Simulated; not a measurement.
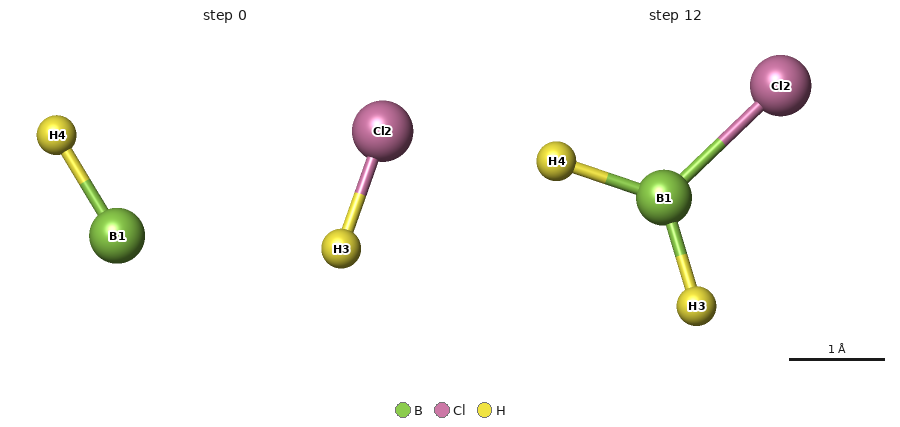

The structure of BH2Cl before (left) and after (right) a relaxation, at one scale.

A ball-and-stick model, seen from a free direction.

The run was meant to prepare an end point of a later path (reaction) calculation, from a guessed geometry; whether the relaxed structure still is that end point isn't judged here.

Computed with RKS PBE0-D4/def2-SVPD.

Input file:
```yaml
crystal:
  periodic: [false, false, false]
  atoms:
    - { symbol: B, position_ang: [-0.285188, 0.0, -0.847569] }
    - { symbol: Cl, position_ang: [1.45475, 0.0, 1.669538] }
    - { symbol: H, position_ang: [1.764717, 0.0, 0.367171] }
    - { symbol: H, position_ang: [-1.397979, 0.0, -0.302141] }
basis:
  gaussian: { orbitals: def2-SVPD }
hamiltonian:
  xc: pbe0
  dispersion: d4
relax:
  f_tol: 0.03
  max_steps: 50
```

Command:
```bash
dft run input.yaml --threads 1 --pin off --max-ram 2048MiB --backend cpu --events-out ev --progress --plain --runs-dir out
```

Question: Describe what moved and what it gained.

Answer: H3 moves most after the best rigid fit: 1.19 Å. By element the largest moves are H 1.19 Å, B 1.12 Å, Cl 0.73 Å. Among the contacts that change: B1–Cl2 3.060 → 1.744 Å, Cl2–H3 1.339 → 2.539 Å, B1–H3 2.383 → 1.201 Å, B1–H4 1.239 → 1.200 Å. New bonds form, among them: B1–Cl2 (3.06 → 1.74 Å), B1–H3 (2.38 → 1.20 Å). Bonds break, among them: Cl2–H3 (1.34 → 2.54 Å). After 12 geometry steps the energy has fallen by 465.0 kJ/mol. The largest force component goes from 0.9 to 0.012 eV/Å.

Limits of the set-up: the start holds two separate molecules, 2.4 Å apart at their closest, whose relative position is a soft coordinate.

The PBE0-D4/def2-SVPD relaxation behind this (4 atoms in its input) took 16 s of wall time on one thread of Arm Neoverse V1, with a peak memory of 0.11 GiB. The host was shared, and the program was a development build.
